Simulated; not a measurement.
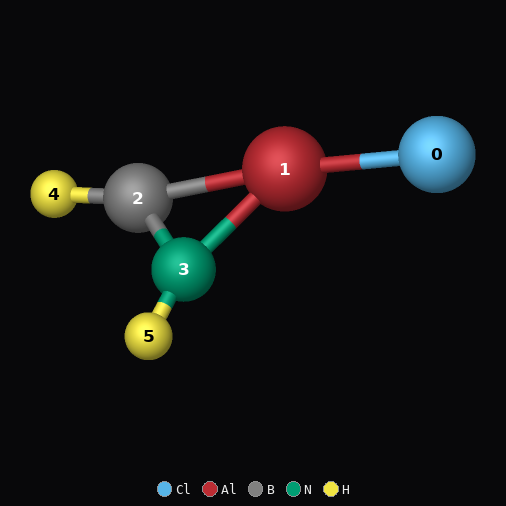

The structure as it stands in the input. Atoms are numbered from 0, in the order of the input.

The calculation was set up as follows.

```yaml
crystal:
  periodic: [false, false, false]
  atoms:
    - {symbol: Cl, position_ang: [-1.337621, -2.747468, 0.602828]}
    - {symbol: Al, position_ang: [-0.300933, -1.114918, -0.183949]}
    - {symbol: B, position_ang: [0.623215, 0.553831, -0.744095]}
    - {symbol: N, position_ang: [-0.060367, 0.545293, 0.481747]}
    - {symbol: H, position_ang: [1.252231, 1.377171, -1.332179]}
    - {symbol: H, position_ang: [-0.134426, 1.322190, 1.129447]}
basis:
  gaussian: {orbitals: "6-31G*"}
hamiltonian: {xc: {name: revPBE}, dispersion: d3bjatm}
md: {timestep: 0.5 fs, n_steps: 20, ensemble: nve, temperature: 1500, initial_velocities: maxwell_boltzmann, seed: 722}
```

Command:

```sh
dft run in.yaml --threads 2 --pin off --events-out ev --progress --plain --max-ram 4352MiB
```

Output (its end):

```
mean field -21314.30376834 eV, -783.2862161327 hartree, gradient 1.6e-5 eV, S^2 0.000000; 1 other end points of the search recorded, 0 dependent functions left out
the calculation of the forces begins
reference -21314.30381271 eV, -783.2862177631 hartree; 22, 22 occupied and 50, 50 virtual orbitals, 836 factors
md step    20: t =    10.00 fs  T =   510.2 K  F+E_penalty+E_count = -21314.57029761 eV  E_kin = 0.263798 eV  conserved = -21314.30649994 eV  (29 SCF iters, 3 dispersion substeps)
Total energy: -21314.57034198 eV, -783.2960125330 hartree
Atom 0 at    -1.327288    -2.692927     0.564179 Å, force    -1.210026    -1.847484     0.830344 eV/Å
Atom 1 at    -0.260578    -1.153835    -0.149282 Å, force     0.508984     1.010694     0.223219 eV/Å
Atom 2 at     0.543112     0.468601    -0.814578 Å, force    -0.399650     0.888018     1.961272 eV/Å
Atom 3 at    -0.079541     0.566707     0.589391 Å, force     0.875435    -1.257664    -3.398599 eV/Å
Atom 4 at     1.117408     1.069326    -1.674545 Å, force    -0.009873     0.629815     0.222683 eV/Å
Atom 5 at    -0.317738     1.370070     1.163159 Å, force     0.235129     0.576621     0.161081 eV/Å
Dipole moment:     0.002781     0.206946     0.069796 e Å
```

The calculation finished and met its thresholds.

The run behind this (6 atoms in its input) took 23 s of wall time on 2 threads of Arm Neoverse V1. The host was shared, so the time is rough. The program was a development build.
